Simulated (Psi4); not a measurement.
# Molecular dynamics of SO₂F₂ (part 1 of 2)

SO₂F₂, SMILES O=S(=O)(F)F, computed with SVWN-RPA/def2-TZVP, RKS (Psi4 1.11).

The geometry comes from this level: PBE0-D4/def2-TZVP.

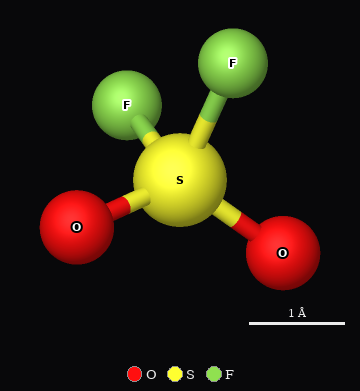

**Figure 1.** The structure as given in the input (ball-and-stick view, seen at a tilt). Bond lengths as drawn: F–S 1.54 Å and O–S 1.40 Å.

Input (run.py)
```python
import numpy as np
from ase.calculators.psi4 import Psi4
from ase.io import read
from ase import units
from ase.md.velocitydistribution import MaxwellBoltzmannDistribution, Stationary
from ase.md.verlet import VelocityVerlet

mol = read('f2o2s.xyz')
calc = Psi4(atoms=mol, method='svwn', basis='def2-TZVP', memory='1600MB', num_threads=1, charge=0, multiplicity=1, label='calc')
mol.calc = calc

MaxwellBoltzmannDistribution(mol, temperature_K=1000.0, rng=np.random.default_rng(456))
Stationary(mol)
dyn = VelocityVerlet(mol, 0.5 * units.fs)
def show():
    ep, ek = mol.get_potential_energy(), mol.get_kinetic_energy()
    print(f'step {dyn.nsteps:3d}  Epot {ep:14.6f}  Ekin {ek:9.6f}  Etot {ep + ek:14.6f} eV  T {mol.get_temperature():7.1f} K')
dyn.attach(show)
dyn.run(15)
```

File f2o2s.xyz
```
5
F2O2S
O     -0.388200    -0.151100     1.421700
S      0.070900    -0.096900     0.095900
O      1.129600    -0.862200    -0.418700
F     -1.140900    -0.267600    -0.837400
F      0.328600     1.377800    -0.261400
```

Machine: 1 thread of Intel Xeon (Sapphire Rapids), 64 GiB of memory available, shared host.

Launched with:
```bash
python run.py
```

The program's output
```
gradient() will perform analytic gradient computation.

   => Loading Basis Set <=

    Name: DEF2-TZVP
    Role: ORBITAL
    Keyword: BASIS

         ---------------------------------------------------------
                                   SCF
                              RKS Reference
                        1 Threads,   1525 MiB Core
         ---------------------------------------------------------

  ==> Geometry <==

    Molecular point group: c1
    Full point group: C1

    Geometry (in Angstrom), charge = 0, multiplicity = 1:

       Center              X                  Y                   Z               Mass
    ------------   -----------------  -----------------  -----------------  -----------------
         O           -0.334802250231    -0.257479404352     1.483234514928    15.994914619570
         S            0.061617629175    -0.167607614802     0.092958193712    31.972071174400
         O            1.107351541221    -0.879082241273    -0.468353608364    15.994914619570
         F           -1.055967701994    -0.188270658394    -0.838253768080    18.998403162730
         F            0.301856787952     1.427215261782    -0.172620633871    18.998403162730

  Running in c1 symmetry.

  Rotational constants: A =      0.17626  B =      0.17008  C =      0.15712 [cm^-1]
  Rotational constants: A =   5284.18086  B =   5098.72257  C =   4710.46023 [MHz]
  Nuclear repulsion =  290.883053136921717

  Charge       = 0
  Multiplicity = 1
  Electrons    = 50
  Nalpha       = 25
  Nbeta        = 25

  ==> Algorithm <==

  SCF Algorithm Type is DF.
  DIIS enabled.
  MOM disabled.
  Fractional occupation disabled.
  Guess Type is SAD.
  Energy threshold   = 1.00e-08
  Density threshold  = 1.00e-08
  Integral threshold = 1.00e-12

  ==> Primary Basis <==

  Basis Set: DEF2-TZVP
    Blend: DEF2-TZVP
    Number of shells: 57
    Number of basis functions: 161
    Number of Cartesian functions: 186
    Spherical Harmonics?: true
    Max angular momentum: 3

  ==> DFT Potential <==

   => LibXC <=

    Version 7.1.2

   => Composite Functional: SVWN <=

    Slater exchange
    Vosko, Wilk & Nusair (VWN5_RPA)

    Deriv               =              1
    GGA                 =          FALSE
    Meta                =          FALSE

    Exchange Hybrid     =          FALSE
    MP2 Hybrid          =          FALSE

   => Exchange Functionals <=

    1.0000         XC_LDA_X

   => Correlation Functionals <=

    1.0000   XC_LDA_C_VWN_RPA

   => LibXC Density Thresholds  <==

    XC_LDA_C_VWN_RPA:  1.00E-15
    XC_LDA_X:  1.00E-15

   => Molecular Quadrature <=

    Radial Scheme          =       TREUTLER
    Pruning Scheme         =           NONE
    Nuclear Scheme         =       TREUTLER

    Blocking Scheme        =         OCTREE
    BS radius alpha        =              1
    Pruning alpha          =              1
    Radial Points          =             75
    Spherical Points       =            302
    Total Points           =         108262
    Total Blocks           =            874
    Max Points             =            256
    Max Functions          =            156
    Weights Tolerance      =       1.00E-15

   => Loading Basis Set <=

    Name: (DEF2-TZVP AUX)
    Role: JKFIT
    Keyword: DF_BASIS_SCF

  ==> Integral Setup <==

  DFHelper Memory: AOs need 0.089 GiB; user supplied 1.025 GiB.
  SCF_SUBTYPE=INCORE selected. In-core MEM_DF algorithm will be used.
  Using in-core AOs.

  ==> MemDFJK: Density-Fitted J/K Matrices <==

    J tasked:                   Yes
    K tasked:                    No
    wK tasked:                   No
    Memory [MiB]:              1049
    Algorithm:                 Core
    Schwarz Cutoff:           1E-12
    Mask sparsity (%):       1.9289
    Fitting Condition:        1E-10

   => Auxiliary Basis Set <=

  Basis Set: (DEF2-TZVP AUX)
    Blend: DEF2-UNIVERSAL-JKFIT
    Number of shells: 138
    Number of basis functions: 436
    Number of Cartesian functions: 527
    Spherical Harmonics?: true
    Max angular momentum: 4

  Cached 100.0% of DFT collocation blocks in 0.093 [GiB].

  Minimum eigenvalue in the overlap matrix is 1.1253290026E-03.
  Reciprocal condition number of the overlap matrix is 2.1402447373E-04.
    Using symmetric orthogonalization.

  ==> Pre-Iterations <==

  SCF Guess: Superposition of Atomic Densities via on-the-fly atomic UHF (no occupation information).

   -------------------------
    Irrep   Nso     Nmo
   -------------------------
     A        161     161
   -------------------------
    Total     161     161
   -------------------------

  ==> Iterations <==

                           Total Energy        Delta E     RMS |[F,P]|

   @DF-RKS iter SAD:  -746.29013356178450   -7.46290e+02   0.00000e+00
   @DF-RKS iter   1:  -745.50537921673208    7.84754e-01   6.33248e-03 ADIIS/DIIS
   @DF-RKS iter   2:  -743.69473171101060    1.81065e+00   1.48928e-02 ADIIS/DIIS
   @DF-RKS iter   3:  -745.79552231242576   -2.10079e+00   2.43561e-03 ADIIS/DIIS
   @DF-RKS iter   4:  -745.82531862479209   -2.97963e-02   1.43965e-03 ADIIS/DIIS
   @DF-RKS iter   5:  -745.83935062625676   -1.40320e-02   5.35049e-04 ADIIS/DIIS
   @DF-RKS iter   6:  -745.84148450573946   -2.13388e-03   2.41416e-04 ADIIS/DIIS
   @DF-RKS iter   7:  -745.84197996397359   -4.95458e-04   4.80609e-05 DIIS
   @DF-RKS iter   8:  -745.84199758091324   -1.76169e-05   2.24093e-05 DIIS
   @DF-RKS iter   9:  -745.84200146268643   -3.88177e-06   3.93084e-06 DIIS
   @DF-RKS iter  10:  -745.84200160170019   -1.39014e-07   5.06964e-07 DIIS
   @DF-RKS iter  11:  -745.84200160389389   -2.19370e-09   1.10307e-07 DIIS
   @DF-RKS iter  12:  -745.84200160398530   -9.14042e-11   1.95789e-08 DIIS
   @DF-RKS iter  13:  -745.84200160398882   -3.52429e-12   2.66457e-09 DIIS
  Energy and wave function converged.

  ==> Post-Iterations <==

   Electrons on quadrature grid:
      Ntotal   =   50.0000140904 ; deviation = 1.409e-05

    Orbital Energies [Eh]
    ---------------------

    Doubly Occupied:

       1A    -88.016940     2A    -24.243936     3A    -24.175787
       4A    -18.698896     5A    -18.695790     6A     -7.909179
       7A     -5.966003     8A     -5.964372     9A     -5.960220
      10A     -1.313441    11A     -1.172006    12A     -1.088180
      13A     -1.016820    14A     -0.703483    15A     -0.616851
      16A     -0.565069    17A     -0.557877    18A     -0.504644
      19A     -0.478752    20A     -0.451410    21A     -0.445704
      22A     -0.417222    23A     -0.403589    24A     -0.366144
      25A     -0.350174

    Virtual:

      26A     -0.078788    27A     -0.061462    28A      0.012030
      29A      0.065835    30A      0.166197    31A      0.167288
      32A      0.175078    33A      0.229412    34A      0.285123
      35A      0.327491    36A      0.332428    37A      0.341386
      38A      0.354677    39A      0.357316    40A      0.379068
      41A      0.421762    42A      0.463869    43A      0.478771
      44A      0.523392    45A      0.535525    46A      0.575792
      47A      0.577703    48A      0.652333    49A      0.664811
      50A      0.685182    51A      0.774920    52A      0.794474
      53A      0.815195    54A      0.982647    55A      1.122332
      56A      1.126517    57A      1.155336    58A      1.193577
      59A      1.270258    60A      1.322559    61A      1.351306
      62A      1.376003    63A      1.396576    64A      1.422309
      65A      1.489029    66A      1.512059    67A      1.558905
      68A      1.608764    69A      1.703142    70A      1.790972
      71A      1.831582    72A      1.850770    73A      1.858108
      74A      1.910927    75A      1.990235    76A      2.047015
      77A      2.058983    78A      2.090801    79A      2.135290
      80A      2.175856    81A      2.199625    82A      2.221080
      83A      2.281129    84A      2.341342    85A      2.436487
      86A      2.468079    87A      2.480550    88A      2.529197
      89A      2.550660    90A      2.736333    91A      2.752644
      92A      2.764202    93A      2.787472    94A      2.808906
      95A      2.894580    96A      3.051327    97A      3.117831
      98A      3.210984    99A      3.257058   100A      3.354296
     101A      3.545421   102A      3.597333   103A      3.880689
     104A      4.058205   105A      4.222493   106A      4.930297
     107A      4.932469   108A      4.952268   109A      4.956219
     110A      4.974543   111A      5.038811   112A      5.066844
     113A      5.080934   114A      5.111109   115A      5.306044
     116A      5.356475   117A      5.404739   118A      5.555432
     119A      5.580156   120A      6.051085   121A      6.061402
     122A      6.099853   123A      6.176672   124A      6.395562
     125A      6.427206   126A      6.467570   127A      6.502211
     128A      6.587392   129A      6.588902   130A      6.594553
     131A      6.612683   132A      6.654708   133A      6.659193
     134A      6.660687   135A      6.679256   136A      6.715271
     137A      6.741398   138A      6.760728   139A      6.783627
     140A      6.806001   141A      6.807947   142A      6.838918
     143A      6.952553   144A      8.020252   145A      8.073515
     146A      8.085491   147A      8.113492   148A      8.268155
     149A      8.376047   150A      8.451228   151A      8.456145
     152A      8.516175   153A      8.539811   154A      8.907887
     155A      9.405893   156A      9.421970   157A     22.268285
     158A     43.073146   159A     43.358875   160A     56.445649
     161A     56.653839

    Final Occupation by Irrep:
              A
    DOCC [    25 ]
    NA   [    25 ]
    NB   [    25 ]

  @DF-RKS Final Energy:  -745.84200160398882

   => Energetics <=

    Nuclear Repulsion Energy =            290.8830531369217169
    One-Electron Energy =               -1611.3601249796361117
    Two-Electron Energy =                 635.8349044850401697
    DFT Exchange-Correlation Energy =     -61.1998342463145732
    Empirical Dispersion Energy =           0.0000000000000000
    VV10 Nonlocal Energy =                  0.0000000000000000
    Total Energy =                       -745.8420016039888196

Computation Completed

Properties will be evaluated at   0.000000,   0.000000,   0.000000 [a0]

Properties computed using the SCF density matrix

 Multipole Moments:

 ------------------------------------------------------------------------------------
     Multipole            Electronic (a.u.)      Nuclear  (a.u.)        Total (a.u.)
 ------------------------------------------------------------------------------------

 L = 1.  Multiply by 2.5417464519 to convert [e a0] to [Debye]
 Dipole X            :         -1.0946900            0.7167319           -0.3779581
 Dipole Y            :          1.1518686           -1.1786478           -0.0267792
 Dipole Z            :         -1.3660121            0.9609422           -0.4050699
 Magnitude           :                                                    0.5546630

 ------------------------------------------------------------------------------------

	total time  =          5 seconds =       0.08 minutes

         ------------------------------------------------------------
                                   SCF GRAD
         ------------------------------------------------------------

  ==> Geometry <==

    Molecular point group: c1
    Full point group: C1

    Geometry (in Angstrom), charge = 0, multiplicity = 1:
```

The Psi4 run behind this (5 atoms in its input) took 99 s of wall time on one thread of Intel Xeon Platinum 8488C (Sapphire Rapids). The machine was shared, so the time is rough.
